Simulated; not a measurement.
A series of calculations on CH10O2Si3

### Relaxation

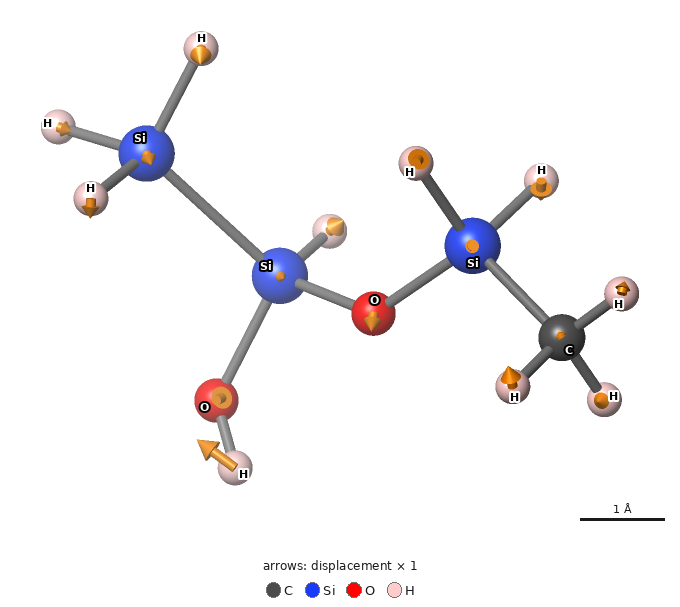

A relaxation of CH₁₀O₂Si₃. The starting structure is drawn; orange arrows show the displacements, at their true length. The two geometries are superimposed by the best rigid fit.

The picture is a ball-and-stick view, seen at a tilt.

The run was meant to prepare an end point of a later path (hydrogen shift) calculation, from a guessed geometry; whether the relaxed structure still is that end point isn't judged here.

Computed with RKS PBE0/STO-3G. (no spin polarisation; force threshold 0.02 eV/Å; at most 50 steps)

### Atoms of which element are displaced furthest, and by how much?

Hydrogen: up to 0.58 Å, against 0.37 Å for oxygen.

### Describe the change and its energy.

An H atom moves most after the best rigid fit: 0.58 Å. By element the largest moves are H 0.58 Å, O 0.37 Å, Si 0.18 Å, C 0.08 Å. Near-neighbour distances that change, for instance: C–H 1.019 → 1.094 Å, Si–Si 2.327 → 2.273 Å, O–Si 1.651 → 1.697 Å, H–Si 1.498 → 1.452 Å. Bond angles that change, for instance: Si–O–Si 134.4° → 118.2°, Si–O–H 119.3° → 104.1°, C–Si–O 114.1° → 107.4°. Among other motions, groups turn about O–Si by about 45°. After 15 accepted moves (16 points after the start) the energy has fallen by 71.0 kJ/mol. Largest force component: 4.3 eV/Å at the start, 0.018 eV/Å at the end. The line search rejected the trial step at point 6 of the run, counted from 0. The forces were under the threshold at step 10 (counted from 0), but the run went on from there.

Limits of the set-up: STO-3G is a minimal basis, so the numbers are rough.

### Relaxation

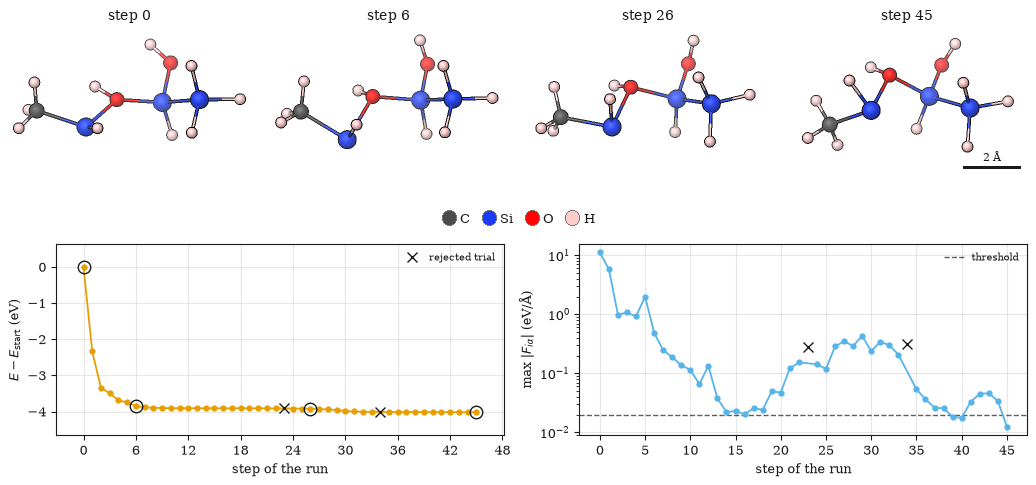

Frames of a relaxation of CH10O2Si3, marked on the history of the run. The picture is a ball-and-stick view, seen from a free direction.

The run was meant to prepare an end point of a later path (hydrogen shift) calculation, from a guessed geometry; whether the relaxed structure still is that end point isn't judged here.

Computed with RKS PBE0/STO-3G.

Input file:
```yaml
crystal:
  periodic: [false, false, false]
  atoms:
    - { symbol: C, position_ang: [0.7032, -1.4685, -2.6502] }
    - { symbol: Si, position_ang: [0.9928, -0.5405, -1.0798] }
    - { symbol: O, position_ang: [-0.3559, 0.2872, -0.5114] }
    - { symbol: Si, position_ang: [-0.6293, 1.3281, 0.74] }
    - { symbol: O, position_ang: [-2.2922, 1.75, 0.5391] }
    - { symbol: Si, position_ang: [-0.3342, 0.3438, 2.8276] }
    - { symbol: H, position_ang: [0.3809, -0.723, -3.4451] }
    - { symbol: H, position_ang: [-0.1117, -2.1376, -2.5467] }
    - { symbol: H, position_ang: [1.5454, -1.9429, -2.9715] }
    - { symbol: H, position_ang: [1.421, -1.5083, -0.0191] }
    - { symbol: H, position_ang: [-0.7904, 0.095, -1.37994] }
    - { symbol: H, position_ang: [0.1453, 2.5474, 0.6352] }
    - { symbol: H, position_ang: [-2.8251, 1.286, -0.138] }
    - { symbol: H, position_ang: [1.0728, -0.0448, 2.9838] }
    - { symbol: H, position_ang: [-0.6802, 1.2456, 3.9411] }
    - { symbol: H, position_ang: [-1.1533, -0.8701, 2.9868] }
basis:
  gaussian: { orbitals: STO-3G }
hamiltonian:
  xc: pbe0
relax:
  f_tol: 0.02
  max_steps: 50
output:
  orbitals: {}
```

Command:
```bash
dft run input.yaml --threads 1 --pin off --max-ram 2048MiB --backend cpu --events-out ev --progress --plain --runs-dir out
```

**Describe the path.**

The largest move after the best rigid fit is that of H10, 1.92 Å. By element the largest moves are H 1.92 Å, Si 1.13 Å, O 0.99 Å, C 0.76 Å. Near-neighbour distances that change, for instance: Si2–H11 1.917 → 2.513 Å, Si2–O3 1.681 → 1.911 Å, O3–Si4 1.651 → 1.759 Å, C1–H9 1.019 → 1.096 Å. Among the angles between lasting bonds that change: Si2–O3–Si4 134.4° → 106.0°, Si2–O3–H11 87.7° → 115.1°, Si4–O3–H11 135.6° → 110.9°. Among other motions, groups turn about Si4–O5 by about 70°, Si4–Si6 by about 35°. The energy falls by 4.016 eV in 43 accepted moves (45 points after the start). Largest force component: 11 eV/Å at the start, 0.012 eV/Å at the end. The line search rejected the trial steps at points 23, 34 of the run, counted from 0. The forces were under the threshold at step 39 (counted from 0), but the run went on from there. From step 0 to 6: H13 moves most (0.61 Å), energy −3.849 eV. From step 6 to 26: H10 moves most (0.96 Å), energy −0.072 eV. From step 26 to 45: H atoms move most (1.00 Å), energy −0.095 eV.

Limits of the set-up: STO-3G is a minimal basis, so the numbers are rough.

### Path

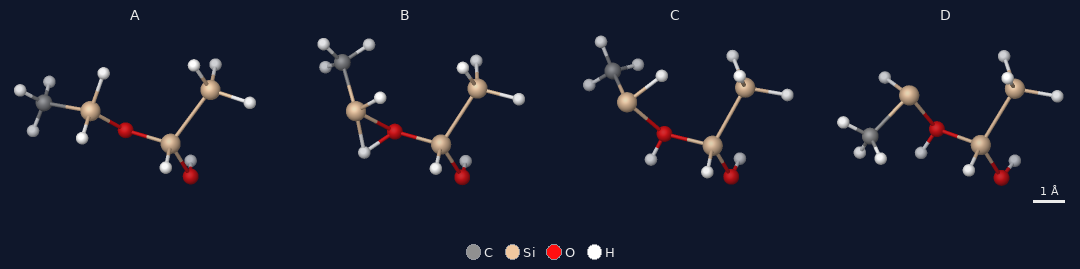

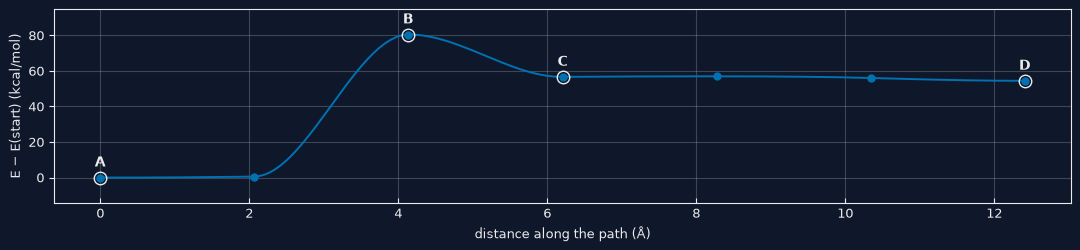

A nudged-elastic-band calculation for CH10O2Si3. Images are numbered from 0 (start) to 6 (end). Frames A to D are images 0, 2, 3, 6. Style: ball-and-stick. Shown at a tilt.

Method: RKS PBE0/STO-3G. Settings: 5 movable images; climbing image; force threshold 0.05 eV/Å; iteration limit 60; starting path through a guess of the saddle point.

**Describe the mechanism and the energy profile.**

The path has more than one stage, and so few images may leave a stage unresolved. Breaking: H–Si (1.45 → 2.51 Å). Forming: H–O (2.60 → 1.01 Å). Forward barrier 80.5 kcal/mol, backward barrier 26.1 kcal/mol, with image 2 at the top; the reaction energy is +54.5 kcal/mol. The band converged in 25 iterations. The largest component of the band force went from 21 to 0.036 eV/Å. The climbing image converged on the top of the path. Its vibrational analysis gives 2 imaginary modes over 30i cm⁻¹, so it isn't confirmed as a transition state.

Limits of the set-up: STO-3G is a minimal basis, so the numbers are rough.

Wall-clock times: PBE0/STO-3G relaxation (2 runs, 16 atoms), 91 s to 4.1 min each; PBE0/STO-3G vibrational analysis, 5.4 min; PBE0/STO-3G path search (16 atoms), 11 min. They ran on one thread of Intel Xeon at 2.7 GHz. Each time covers all that its run computed. The hosts were shared, and the program was a development build.
